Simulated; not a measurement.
# AlCl2HO: molecular dynamics

Purpose: to follow the molecule's vibrations and see whether its bonds hold. The start is relaxed first. Runs: 250 steps of 1 fs under a Nosé-Hoover thermostat at 700 K; 250 steps of 0.5 fs at constant energy, with velocities drawn for 300 K.

All numbers below are computed with an electronic-structure code (RKS PBE0-D4/STO-3G).

## Step 1: The system as given

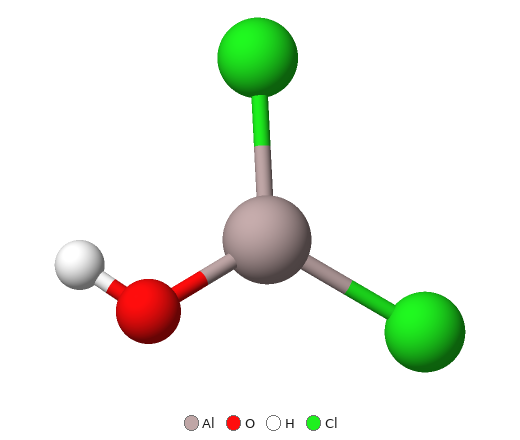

The starting structure, seen from a chosen angle (aluminium light grey, oxygen red, hydrogen white, chlorine green).

As a file:

```xyz
5

Al    0.0000    0.0000    0.0000
O     0.0000    0.0000    1.7800
H    -0.9095   -0.2814    2.1171
Cl    1.9312    0.0000   -1.1150
Cl   -1.9312    0.0000   -1.1150
```

## Step 2: Relaxing the start

Input file input.yaml:

```yaml
crystal:
  periodic: [false, false, false]
  atoms:
    - { symbol: Al, position_ang: [0.0, 0.0, 0.0] }
    - { symbol: O, position_ang: [0.0, 0.0, 1.78] }
    - { symbol: H, position_ang: [-0.9095, -0.2814, 2.1171] }
    - { symbol: Cl, position_ang: [1.9312, 0.0, -1.115] }
    - { symbol: Cl, position_ang: [-1.9312, 0.0, -1.115] }
basis:
  gaussian: { orbitals: STO-3G }
hamiltonian:
  xc: pbe0
  dispersion: d4
relax:
  f_tol: 0.02
  max_steps: 40
output:
  orbitals: {}
```

Launch:

```console
dft run input.yaml --threads 1 --pin off --max-ram 2048MiB --backend cpu --events-out ev --progress --plain --runs-dir out
```

Standard output (excerpt; [...] marks lines left out):

```text
Warning: RAYON_NUM_THREADS=1 ignored (pool sized by the plan → 1); use --threads N
[...]
Functional definition: PBE0
[...]
411 factors; integrals over basis functions are off by at most 1.7e-5 eV
[...]
mean field -33317.35464515 eV, -1224.3901998952 hartree, gradient 1.1e-5 eV, S^2 0.000000; 0 other end points of the search recorded, 0 dependent functions left out
[...]
reference -33317.35465935 eV, -1224.3902004171 hartree; 28, 28 occupied and 5, 5 virtual orbitals, 411 factors
relax step   1: F+E_penalty+E_count = -33317.45633491 eV  Δ(F+E_penalty+E_count) = +0.000e0 eV  max|allowed force component| = 2.614e0 eV/Å  Δτ_max = 0.0000 Å  (22 SCF iters, accepted)
[...]
relax step   6: F+E_penalty+E_count = -33318.14568024 eV  Δ(F+E_penalty+E_count) = -8.004e-3 eV  max|allowed force component| = 2.179e-2 eV/Å  Δτ_max = 0.0277 Å  (23 SCF iters, accepted)
[...]
relax step   7: F+E_penalty+E_count = -33318.14580591 eV  Δ(F+E_penalty+E_count) = -1.257e-4 eV  max|allowed force component| = 1.756e-2 eV/Å  Δτ_max = 0.0080 Å  (19 SCF iters, accepted)
411 factors; integrals over basis functions are off by at most 2.0e-5 eV
[...]
mean field -33318.03860999 eV, -1224.4153351395 hartree, gradient 7.8e-6 eV, S^2 0.000000; 1 other end points of the search recorded, 0 dependent functions left out
[...]
reference -33318.03862374 eV, -1224.4153356449 hartree; 28, 28 occupied and 5, 5 virtual orbitals, 411 factors
Total energy: -33318.14581966 eV, -1224.4192750222 hartree
Atom 0 at    -0.008997    -0.037014     0.007408 Å, force     0.004763     0.000984    -0.017558 eV/Å
Atom 1 at     0.043429    -0.120714     1.683024 Å, force    -0.008009    -0.001082     0.015011 eV/Å
Atom 2 at    -0.915057    -0.152962     2.012120 Å, force     0.005617     0.000099     0.003148 eV/Å
Atom 3 at     1.778964     0.043345    -1.016757 Å, force    -0.000809     0.000018     0.000350 eV/Å
Atom 4 at    -1.807840    -0.014056    -1.018695 Å, force    -0.001562    -0.000018    -0.000950 eV/Å
Dipole moment:    -0.235794    -0.030875     0.535335 e Å
```

Wall time 9.9 s (1 thread of Arm Neoverse V2, shared host); peak memory 0.12 GiB.

Relaxation path:

```
step  energy from step 1 (eV)  largest force component (eV/Å)
   1                   0.0000                          2.6142
   2                  -0.5778                          2.3828
   3                  -0.6514                          1.0620
  4x                  -0.6261                          1.6426
   5                  -0.6813                          0.6501
   6                  -0.6893                          0.0218
   7                  -0.6895                          0.0176
```

Step 1 is the start. 1 step was tried and not accepted (marked x).

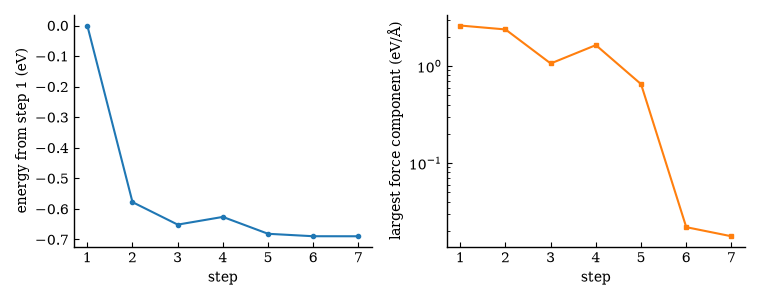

Energy and largest force along the relaxation.

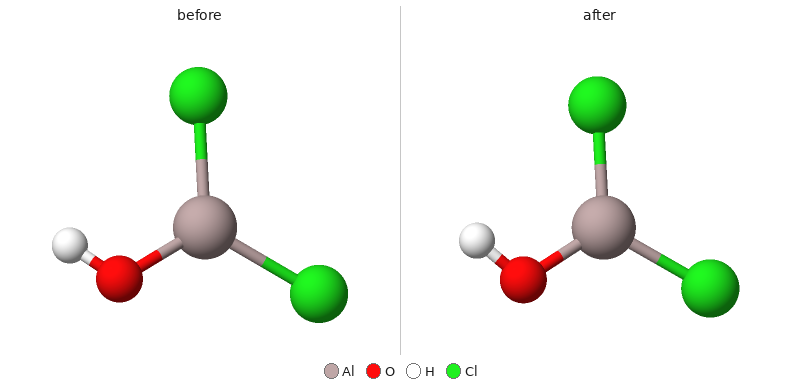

Before and after, at one scale.

After: Bond lengths: Al1–O2 1.679 Å, O2–H3 1.014 Å, Al1–Cl4 2.062 Å, Al1–Cl5 2.071 Å. Angles: Al1–O2–H3 107.2°, O2–Al1–Cl4 118.1°, O2–Al1–Cl5 121.5°, Cl4–Al1–Cl5 120.4°.

## Step 3: Run 1

250 steps of 1 fs under a Nosé-Hoover thermostat at 700 K, from the relaxed start.

Input file input.yaml:

```yaml
crystal:
  periodic: [false, false, false]
  atoms:
    - { symbol: Al, position_ang: [-0.008997, -0.037014, 0.007408] }
    - { symbol: O, position_ang: [0.043429, -0.120714, 1.683024] }
    - { symbol: H, position_ang: [-0.915057, -0.152962, 2.01212] }
    - { symbol: Cl, position_ang: [1.778964, 0.043345, -1.016757] }
    - { symbol: Cl, position_ang: [-1.80784, -0.014056, -1.018695] }
basis:
  gaussian: { orbitals: STO-3G }
hamiltonian:
  xc: pbe0
  dispersion: d4
md:
  timestep: 1.0
  n_steps: 250
  ensemble: nvt_nose_hoover
  temperature: 700.0
  initial_velocities: maxwell_boltzmann
  seed: 758338
  nose_hoover: { tau: 20.0, chain_length: 5 }
```

Launch:

```console
dft run input.yaml --threads 1 --pin off --max-ram 2048MiB --backend cpu --events-out ev --progress --plain --runs-dir out
```

Standard output (excerpt; [...] marks lines left out):

```text
Warning: RAYON_NUM_THREADS=1 ignored (pool sized by the plan → 1); use --threads N
[...]
[... 1 set-up line as earlier in the session ...]
[...]
417 factors; integrals over basis functions are off by at most 1.8e-5 eV
[...]
mean field -33318.03862294 eV, -1224.4153356154 hartree, gradient 6.9e-5 eV, S^2 0.000000; 0 other end points of the search recorded, 0 dependent functions left out
[...]
reference -33318.03863671 eV, -1224.4153361215 hartree; 28, 28 occupied and 5, 5 virtual orbitals, 417 factors
md step     0: t =     0.00 fs  T =   700.0 K  F+E_penalty+E_count = -33318.14581887 eV  E_kin = 0.271446 eV  conserved = -33317.87437287 eV  (19 SCF iters)
[...]
md step    17: t =    17.00 fs  T =   422.1 K  F+E_penalty+E_count = -33318.00996621 eV  E_kin = 0.163682 eV  conserved = -33317.87407679 eV  (23 SCF iters, 3 dispersion substeps)
[...]
md step    34: t =    34.00 fs  T =   517.7 K  F+E_penalty+E_count = -33317.82486708 eV  E_kin = 0.200741 eV  conserved = -33317.87359189 eV  (23 SCF iters, 3 dispersion substeps)
[...]
md step    51: t =    51.00 fs  T =   583.7 K  F+E_penalty+E_count = -33317.69842942 eV  E_kin = 0.226348 eV  conserved = -33317.87373528 eV  (23 SCF iters, 3 dispersion substeps)
[...]
md step    68: t =    68.00 fs  T =  1116.0 K  F+E_penalty+E_count = -33317.83218844 eV  E_kin = 0.432761 eV  conserved = -33317.87388355 eV  (23 SCF iters, 3 dispersion substeps)
md step    69: t =    69.00 fs  T =  1229.9 K  F+E_penalty+E_count = -33317.86562413 eV  E_kin = 0.476936 eV  conserved = -33317.87395259 eV  (24 SCF iters, 3 dispersion substeps)
md step    70: t =    70.00 fs  T =  1322.1 K  F+E_penalty+E_count = -33317.89179932 eV  E_kin = 0.512691 eV  conserved = -33317.87394905 eV  (23 SCF iters, 3 dispersion substeps)
```

## Step 4: The output, continued: dynamics from the start

The log, continued (excerpt; [...] marks lines left out):

```text
md step    71: t =    71.00 fs  T =  1390.7 K  F+E_penalty+E_count = -33317.91075626 eV  E_kin = 0.539279 eV  conserved = -33317.87392182 eV  (23 SCF iters, 3 dispersion substeps)
[...]
md step    93: t =    93.00 fs  T =   990.2 K  F+E_penalty+E_count = -33317.92051296 eV  E_kin = 0.383982 eV  conserved = -33317.87414448 eV  (20 SCF iters, 3 dispersion substeps)
[...]
md step   115: t =   115.00 fs  T =   787.0 K  F+E_penalty+E_count = -33318.01958710 eV  E_kin = 0.305191 eV  conserved = -33317.87417061 eV  (23 SCF iters, 3 dispersion substeps)
[...]
md step   137: t =   137.00 fs  T =   516.7 K  F+E_penalty+E_count = -33317.94597924 eV  E_kin = 0.200372 eV  conserved = -33317.87385036 eV  (23 SCF iters, 3 dispersion substeps)
[...]
md step   159: t =   159.00 fs  T =   813.1 K  F+E_penalty+E_count = -33317.96453726 eV  E_kin = 0.315286 eV  conserved = -33317.87396356 eV  (23 SCF iters, 3 dispersion substeps)
md step   160: t =   160.00 fs  T =   867.9 K  F+E_penalty+E_count = -33317.97973819 eV  E_kin = 0.336554 eV  conserved = -33317.87403275 eV  (23 SCF iters, 3 dispersion substeps)
```

## Step 5: The output, continued: dynamics from the start

The log, continued (excerpt; [...] marks lines left out):

```text
md step   161: t =   161.00 fs  T =   914.5 K  F+E_penalty+E_count = -33317.99159177 eV  E_kin = 0.354624 eV  conserved = -33317.87407707 eV  (22 SCF iters, 3 dispersion substeps)
[...]
md step   180: t =   180.00 fs  T =   223.6 K  F+E_penalty+E_count = -33317.65628110 eV  E_kin = 0.086692 eV  conserved = -33317.87330830 eV  (24 SCF iters, 3 dispersion substeps)
[...]
md step   199: t =   199.00 fs  T =   939.2 K  F+E_penalty+E_count = -33317.56674146 eV  E_kin = 0.364190 eV  conserved = -33317.87287035 eV  (23 SCF iters, 3 dispersion substeps)
[...]
md step   218: t =   218.00 fs  T =  1348.4 K  F+E_penalty+E_count = -33317.84925826 eV  E_kin = 0.522876 eV  conserved = -33317.87387219 eV  (22 SCF iters, 3 dispersion substeps)
[...]
md step   249: t =   249.00 fs  T =   546.9 K  F+E_penalty+E_count = -33317.87422246 eV  E_kin = 0.212082 eV  conserved = -33317.87350619 eV  (22 SCF iters, 3 dispersion substeps)
[...]
md step   250: t =   250.00 fs  T =   521.4 K  F+E_penalty+E_count = -33317.87219943 eV  E_kin = 0.202173 eV  conserved = -33317.87348668 eV  (22 SCF iters, 3 dispersion substeps)
Total energy: -33317.87221315 eV, -1224.4092201684 hartree
Atom 0 at     0.026368     0.048905    -0.021506 Å, force    -3.417472    -0.500839     1.141296 eV/Å
Atom 1 at     0.121284    -0.122984     1.678363 Å, force    -0.752231     0.061475    -0.809191 eV/Å
Atom 2 at    -0.844293    -0.273804     1.989524 Å, force     0.421771     0.138324    -0.053621 eV/Å
Atom 3 at     1.786192     0.025612    -0.924892 Å, force     1.959183     0.121650    -1.256287 eV/Å
Atom 4 at    -1.879134    -0.057257    -1.085807 Å, force     1.788749     0.179389     0.977802 eV/Å
Dipole moment:    -0.138745     0.076844     0.483432 e Å
```

It took 4.4 min on 1 thread of Arm Neoverse V2, shared host; peak memory 0.089 GiB.

## Step 6: The trajectory

The trajectory, every 18 steps (energies from step 0):

```
time (fs)  T (K)  potential energy change (meV/atom)  conserved energy change (meV/atom)
      0.0    700                                 0.0                                0.00
     18.0    460                                25.5                                0.04
     36.0    535                                68.6                                0.16
     54.0    348                               109.1                                0.21
     72.0   1435                                44.6                                0.09
     90.0    911                                58.7                                0.11
    108.0    538                                51.9                                0.14
    126.0    400                                46.8                                0.12
    144.0    805                                24.2                                0.04
    162.0    950                                29.3                                0.05
    180.0    224                                97.9                                0.21
    198.0    974                               110.4                                0.27
    216.0   1659                                48.1                                0.08
    234.0    770                                71.3                                0.17
    250.0    521                                54.7                                0.18
```

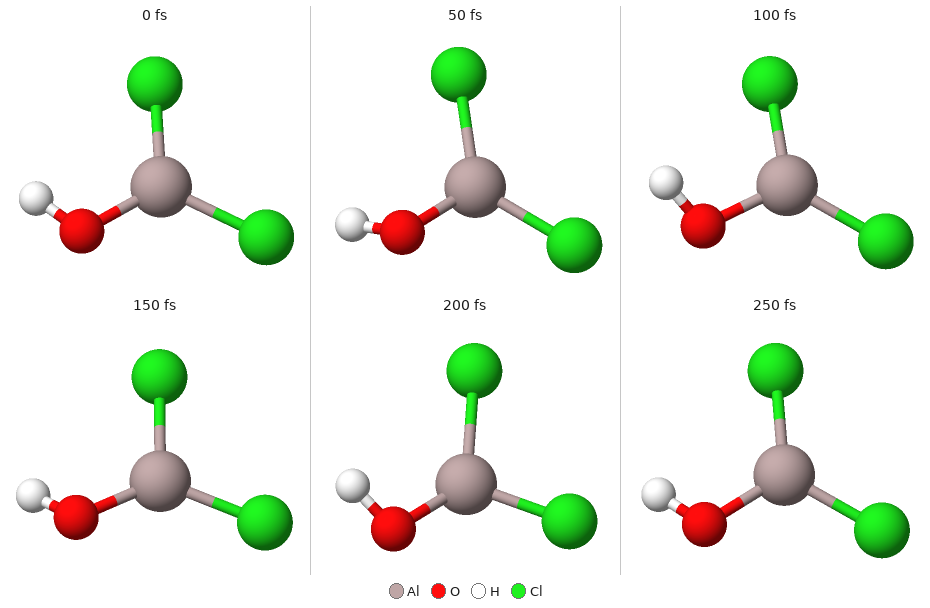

The system at six times, viewed from a chosen angle. Sticks join atoms within a bonding distance in each frame.

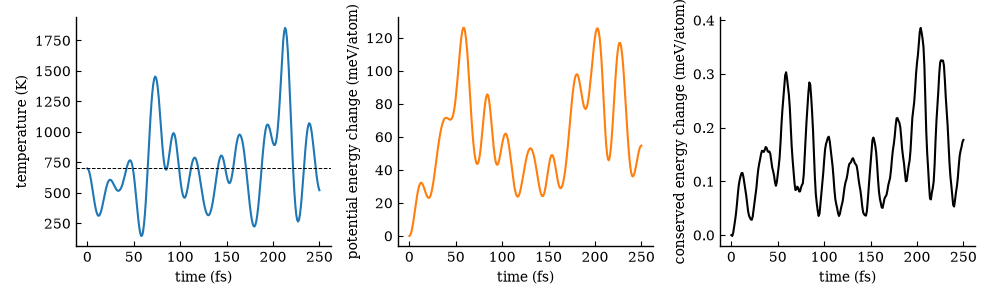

Traces against time; each panel has its own scale. The dashed line is the set temperature.

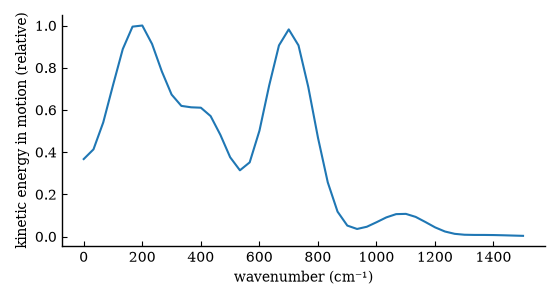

Power spectrum of the mass-weighted velocities; a run of 250 fs resolves no finer than about 270 cm⁻¹.

Maxima of the velocity power spectrum (cm⁻¹, relative height; resolution about 270 cm⁻¹): 200 (100), 700 (98).

## Step 7: Frames from the trajectory

Positions (Å) and forces (eV/Å):

```xyz
5
time_fs=31.0 T=530 dE=0.2706
Al   -0.104   -0.129   -0.071    3.061    0.487    0.250
O     0.171   -0.067    1.575   -0.228   -0.028    0.386
H    -0.679    0.057    2.111   -0.081   -0.133   -0.175
Cl    1.865    0.067   -0.930   -1.673   -0.306    0.230
Cl   -1.886    0.002   -1.000   -1.080   -0.020   -0.691
5
time_fs=62.0 T=325 dE=0.5697
Al    0.040   -0.114   -0.122   -3.680    0.281    0.886
O     0.173   -0.024    1.563   -0.117   -0.462   -0.233
H    -0.583   -0.496    2.048   -0.105    0.303   -0.314
Cl    1.890    0.050   -0.877    1.240    0.140   -1.170
Cl   -2.024    0.004   -1.006    2.663   -0.262    0.832
5
time_fs=94.0 T=977 dE=0.2165
Al    0.006    0.041   -0.096   -0.468   -0.187    0.968
O    -0.036   -0.170    1.560    0.716    0.202    0.404
H    -0.811    0.303    1.997   -0.288   -0.146   -0.240
Cl    1.854    0.025   -0.958    0.349   -0.019   -0.471
Cl   -1.861   -0.046   -0.943   -0.309    0.150   -0.661
5
time_fs=125.0 T=439 dE=0.2201
Al   -0.020    0.071    0.033    1.668   -0.636    0.235
O    -0.105   -0.139    1.729    0.463    0.096   -0.739
H    -1.029   -0.510    1.930   -0.033    0.221   -0.163
Cl    1.836    0.011   -1.078   -1.588    0.241    1.094
Cl   -1.786   -0.045   -0.995   -0.510    0.079   -0.427
5
time_fs=156.0 T=647 dE=0.2299
Al    0.055   -0.074    0.078   -3.197    0.044    0.891
O    -0.011   -0.060    1.760   -0.092   -0.185   -0.005
H    -0.984   -0.228    2.014    0.290    0.118   -0.112
Cl    1.656    0.044   -1.046    2.675    0.131   -1.325
Cl   -1.707   -0.012   -1.078    0.324   -0.108    0.551
5
time_fs=188.0 T=730 dE=0.3934
Al   -0.071   -0.203    0.145    0.784    1.068   -1.338
O     0.154   -0.030    1.812   -0.110   -0.063   -0.204
H    -0.581    0.572    2.171   -0.184   -0.244   -0.029
Cl    1.669    0.084   -1.044   -0.632   -0.494    0.774
Cl   -1.710    0.011   -1.160    0.141   -0.267    0.796
5
time_fs=219.0 T=1167 dE=0.3376
Al   -0.136   -0.060    0.050    2.493    0.054   -0.148
O     0.239   -0.026    1.680   -0.254   -0.224    0.287
H    -0.347   -0.621    2.249   -0.303    0.182   -0.068
Cl    1.745    0.037   -0.940   -1.012    0.036    0.220
Cl   -1.782   -0.019   -1.133   -0.924   -0.049   -0.291
5
time_fs=250.0 T=521 dE=0.2736
Al    0.026    0.049   -0.021   -3.417   -0.501    1.141
O     0.121   -0.123    1.678   -0.752    0.061   -0.809
H    -0.844   -0.274    1.990    0.422    0.138   -0.054
Cl    1.786    0.026   -0.925    1.959    0.122   -1.256
Cl   -1.879   -0.057   -1.086    1.789    0.179    0.978
```

On run 1: Against a set 700 K the second half averages 770 K with a spread of 372 K. The conserved energy strays from its start by at most 0.39 meV/atom, 0.7 % of the mean kinetic energy, so a step of 1 fs is short enough over this time. The bonding pattern survives the run.

## Step 8: Run 2

250 steps of 0.5 fs at constant energy, with velocities drawn for 300 K, from the relaxed start. H is given a mass of 3.016 u.

input.yaml: that of step 3 with these lines changed.

```diff
@@ -14,8 +14,8 @@
 md:
-  timestep: 1.0
+  timestep: 0.5
   n_steps: 250
-  ensemble: nvt_nose_hoover
-  temperature: 700.0
+  ensemble: nve
+  temperature: 300.0
   initial_velocities: maxwell_boltzmann
-  seed: 758338
-  nose_hoover: { tau: 20.0, chain_length: 5 }
+  seed: 410263
+  masses: [{ species: H, mass: 3.016 }]
```

Launch:

```console
dft run input.yaml --threads 1 --pin off --max-ram 2048MiB --backend cpu --events-out ev --progress --plain --runs-dir out
```

Standard output (excerpt; [...] marks lines left out):

```text
Warning: RAYON_NUM_THREADS=1 ignored (pool sized by the plan → 1); use --threads N
[...]
[... 1 set-up line as earlier in the session ...]
[...]
417 factors; integrals over basis functions are off by at most 1.8e-5 eV
[...]
mean field -33318.03862294 eV, -1224.4153356154 hartree, gradient 6.9e-5 eV, S^2 0.000000; 0 other end points of the search recorded, 0 dependent functions left out
[...]
reference -33318.03863671 eV, -1224.4153361215 hartree; 28, 28 occupied and 5, 5 virtual orbitals, 417 factors
md step     0: t =     0.00 fs  T =   300.0 K  F+E_penalty+E_count = -33318.14581887 eV  E_kin = 0.116334 eV  conserved = -33318.02948487 eV  (19 SCF iters)
[...]
md step    18: t =     9.00 fs  T =   144.0 K  F+E_penalty+E_count = -33318.08486543 eV  E_kin = 0.055851 eV  conserved = -33318.02901428 eV  (23 SCF iters)
[...]
md step    36: t =    18.00 fs  T =   129.4 K  F+E_penalty+E_count = -33318.07901037 eV  E_kin = 0.050167 eV  conserved = -33318.02884337 eV  (19 SCF iters)
[...]
md step    54: t =    27.00 fs  T =   133.1 K  F+E_penalty+E_count = -33318.08081466 eV  E_kin = 0.051610 eV  conserved = -33318.02920419 eV  (18 SCF iters)
[...]
md step    72: t =    36.00 fs  T =   170.1 K  F+E_penalty+E_count = -33318.09529882 eV  E_kin = 0.065955 eV  conserved = -33318.02934372 eV  (24 SCF iters)
md step    73: t =    36.50 fs  T =   143.8 K  F+E_penalty+E_count = -33318.08499395 eV  E_kin = 0.055761 eV  conserved = -33318.02923341 eV  (19 SCF iters)
md step    74: t =    37.00 fs  T =   113.4 K  F+E_penalty+E_count = -33318.07307688 eV  E_kin = 0.043958 eV  conserved = -33318.02911840 eV  (20 SCF iters)
```

## Step 9: The log goes on: dynamics from the start

The log, continued (excerpt; [...] marks lines left out):

```text
md step    75: t =    37.50 fs  T =    83.3 K  F+E_penalty+E_count = -33318.06133509 eV  E_kin = 0.032320 eV  conserved = -33318.02901510 eV  (19 SCF iters)
[...]
md step    99: t =    49.50 fs  T =   182.3 K  F+E_penalty+E_count = -33318.10014323 eV  E_kin = 0.070678 eV  conserved = -33318.02946544 eV  (23 SCF iters)
[...]
md step   123: t =    61.50 fs  T =    83.9 K  F+E_penalty+E_count = -33318.06154426 eV  E_kin = 0.032531 eV  conserved = -33318.02901359 eV  (19 SCF iters)
[...]
md step   147: t =    73.50 fs  T =   133.7 K  F+E_penalty+E_count = -33318.08081083 eV  E_kin = 0.051862 eV  conserved = -33318.02894871 eV  (19 SCF iters)
[...]
md step   170: t =    85.00 fs  T =   274.3 K  F+E_penalty+E_count = -33318.13581998 eV  E_kin = 0.106384 eV  conserved = -33318.02943582 eV  (22 SCF iters)
md step   171: t =    85.50 fs  T =   279.6 K  F+E_penalty+E_count = -33318.13788275 eV  E_kin = 0.108405 eV  conserved = -33318.02947737 eV  (23 SCF iters)
```

## Step 10: More of the same log: dynamics from the start

The log, continued (excerpt; [...] marks lines left out):

```text
md step   172: t =    86.00 fs  T =   271.5 K  F+E_penalty+E_count = -33318.13474744 eV  E_kin = 0.105290 eV  conserved = -33318.02945724 eV  (23 SCF iters)
[...]
md step   191: t =    95.50 fs  T =    97.2 K  F+E_penalty+E_count = -33318.06654907 eV  E_kin = 0.037695 eV  conserved = -33318.02885387 eV  (18 SCF iters)
[...]
md step   210: t =   105.00 fs  T =   218.8 K  F+E_penalty+E_count = -33318.11417582 eV  E_kin = 0.084833 eV  conserved = -33318.02934253 eV  (19 SCF iters)
[...]
md step   229: t =   114.50 fs  T =   173.6 K  F+E_penalty+E_count = -33318.09673778 eV  E_kin = 0.067332 eV  conserved = -33318.02940587 eV  (23 SCF iters)
[...]
md step   248: t =   124.00 fs  T =    66.2 K  F+E_penalty+E_count = -33318.05456228 eV  E_kin = 0.025687 eV  conserved = -33318.02887483 eV  (17 SCF iters)
md step   249: t =   124.50 fs  T =    63.3 K  F+E_penalty+E_count = -33318.05340520 eV  E_kin = 0.024528 eV  conserved = -33318.02887720 eV  (18 SCF iters)
[...]
md step   250: t =   125.00 fs  T =    70.7 K  F+E_penalty+E_count = -33318.05634126 eV  E_kin = 0.027421 eV  conserved = -33318.02892011 eV  (20 SCF iters)
Total energy: -33318.05635508 eV, -1224.4159872595 hartree
Atom 0 at    -0.041029     0.030256     0.031753 Å, force     0.115135    -0.185375    -1.114800 eV/Å
Atom 1 at     0.126668    -0.143814     1.662882 Å, force    -1.729897    -0.215834     1.996828 eV/Å
Atom 2 at    -0.818585    -0.233469     2.118099 Å, force     1.676039     0.210134    -0.899495 eV/Å
Atom 3 at     1.746331     0.021762    -0.996522 Å, force     0.069544     0.113173    -0.072687 eV/Å
Atom 4 at    -1.796601    -0.026399    -1.057386 Å, force    -0.130821     0.077902     0.090154 eV/Å
Dipole moment:    -0.298138     0.060639     0.620828 e Å
```

It took 4.2 min on 1 thread of Arm Neoverse V2, shared host; peak memory 0.088 GiB.

(Part 1 of 2 ends here.)
